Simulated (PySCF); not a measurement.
**C$_{3}$H$_{6}$O (SMILES CCC=O): density, localisation and related maps**

Input

```
{"job": {"xc": "PBE0", "basis": "pcSseg-1", "kind": "nmr", "pop": true}, "charge": 0, "multiplicity": 1}
C     -1.140784    -0.122603     0.201614
C      0.157545     0.521336    -0.267794
C      1.353549    -0.361225    -0.040630
O      2.182634    -0.631006    -0.866199
H     -1.985617     0.573559     0.100161
H     -1.081883    -0.420854     1.260984
H     -1.375384    -1.022987    -0.386527
H      0.338506     1.449549     0.305770
H      0.130015     0.793042    -1.333765
H      1.430303    -0.774157     1.003859
```

Run with:

```sh
OMP_NUM_THREADS=1 python ens_run.py task.json out
```

Geometry: PBE0-D3(BJ)/def2-SVP.

Method: PBE0/pcSseg-1, SCF density, gas phase, non-relativistic (PySCF).

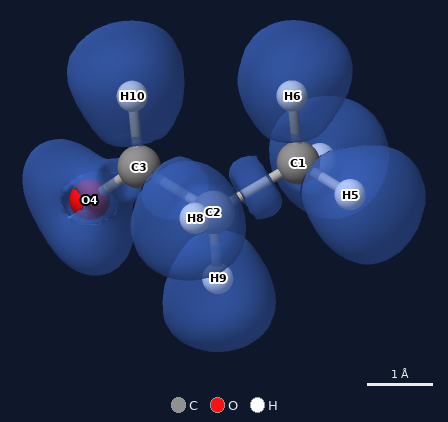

Figure 1. Isosurface of the ELF at 0.75 (blue), seen at a tilt. Only the valence region is drawn (cores and ρ < 0.01 e/Å³ removed).

**Describe the localisation domains.**

The surface consists of two regions between bonded C–C atoms (shared pairs), six regions around hydrogen nuclei and one region on O in which the atom's valence shell and bonds are merged. Profiles from the grid: C–O (1.20 Å): the ELF peaks at about 0.85 between the atoms: a short, multiple covalent bond. C–C (1.50 Å): the ELF peaks at about 0.95 between the atoms: localised, covalent bonding.

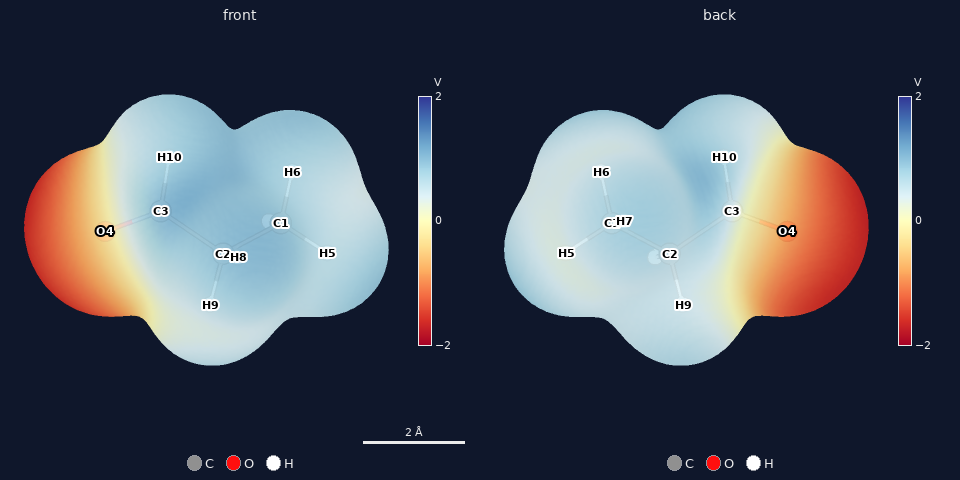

Figure 2. The molecular electrostatic potential painted on the density surface at 0.002 e/bohr³, seen from the front and from behind; the colour scale runs from red (negative) to blue (positive).

**Where is the surface potential most negative and most positive?**

The most negative region (about −1.7 V) lies over O4, the most positive (about +1.1 V) over C2, C3 and H8. O4 is a likely acceptor of a hydrogen bond.

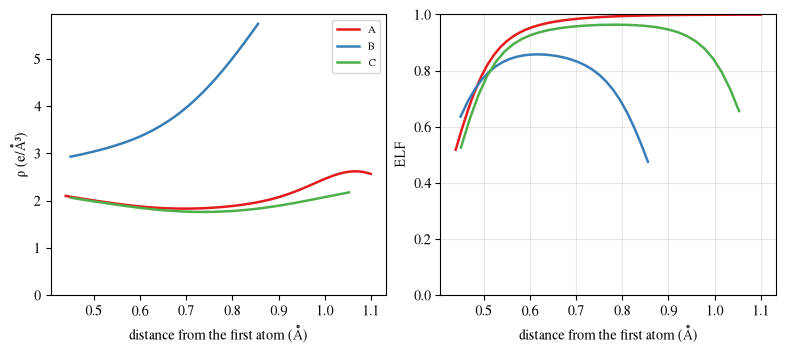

Figure 3. Electron density and ELF along straight lines between neighbouring atoms. The curves leave out the atomic cores.

**Which curve belongs to which contact (C–C, C–H and C–O)? The first atom named is at distance zero.**

Curve A: C–H (1.10 Å): ρ at the midpoint is about 1.9 e/Å³; the ELF climbs to about 1 towards the hydrogen, as it does in any bond to H; a covalent bond by its length. Curve B: C–O (1.20 Å): ρ is about 3.4 e/Å³ halfway; the ELF peaks at about 0.85 between the atoms; a short, multiple covalent bond. Curve C: C–C (1.50 Å): the density is about 1.8 e/Å³ at the midpoint; the ELF peaks at about 0.95 between the atoms; localised, covalent bonding.

Timing: the PBE0/pcSseg-1 NMR shielding run behind this (10 atoms in its input) took 5.7 s of wall time on one thread of Arm Neoverse V2, with a peak memory of 0.46 GiB. The host was shared with other jobs.
